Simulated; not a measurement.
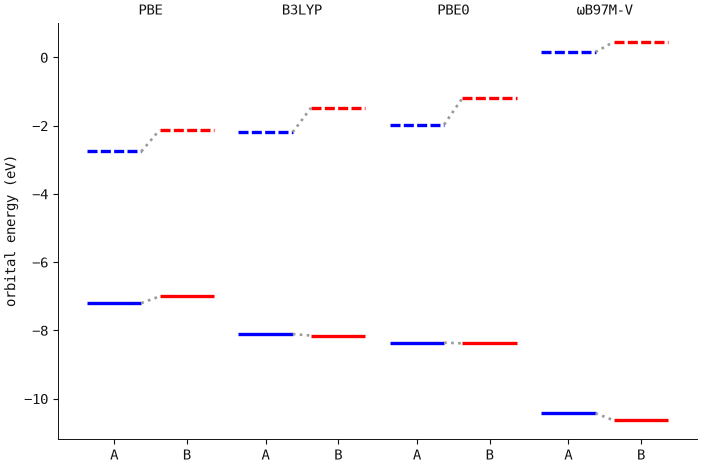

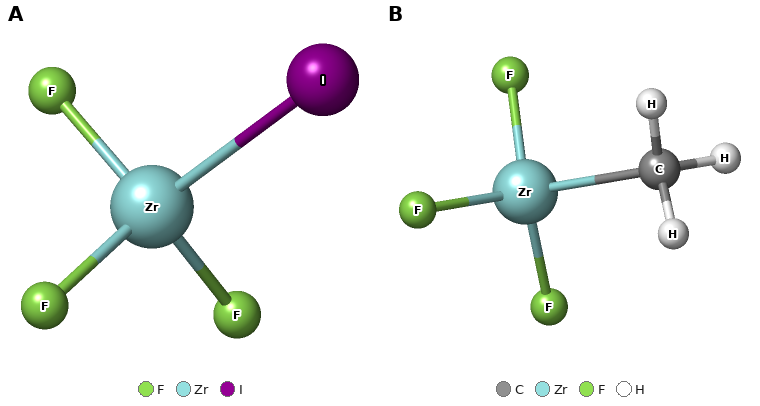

One change: A, ZrIF₃ (SMILES [F][Zr]([F])([F])[I]), becomes B, CH₃F₃Zr (SMILES [CH3][Zr]([F])([F])[F]). I on Zr is replaced by CH₃. HOMO (solid) and LUMO (dashed) computed in def2-TZVPP at PBE0-D4/def2-TZVP geometries, both minima by their frequencies, gas phase. Empty levels above zero depend strongly on the basis.

> What does the change do to HOMO and LUMO?

PBE: the HOMO rises by 0.19 eV, the LUMO rises by 0.63 eV, and the separation goes from 4.44 to 4.88 eV. B3LYP: the HOMO falls by 0.04 eV, the LUMO rises by 0.71 eV, and the separation goes from 5.92 to 6.67 eV. PBE0: the HOMO falls by 0.02 eV, the LUMO rises by 0.77 eV, and the separation goes from 6.39 to 7.18 eV. ωB97M-V: the HOMO falls by 0.21 eV, the LUMO rises by 0.30 eV, and the separation goes from 10.58 to 11.09 eV.

> Do the functionals agree on the effect?

Not on every direction; the HOMO shift lies between −0.21 and 0.19 eV and the LUMO shift between 0.30 and 0.77 eV, while the separations themselves differ by up to 6.2 eV between functionals.

Note: core potentials past krypton; spin-orbit coupling is left out, and with I it can shift these values.
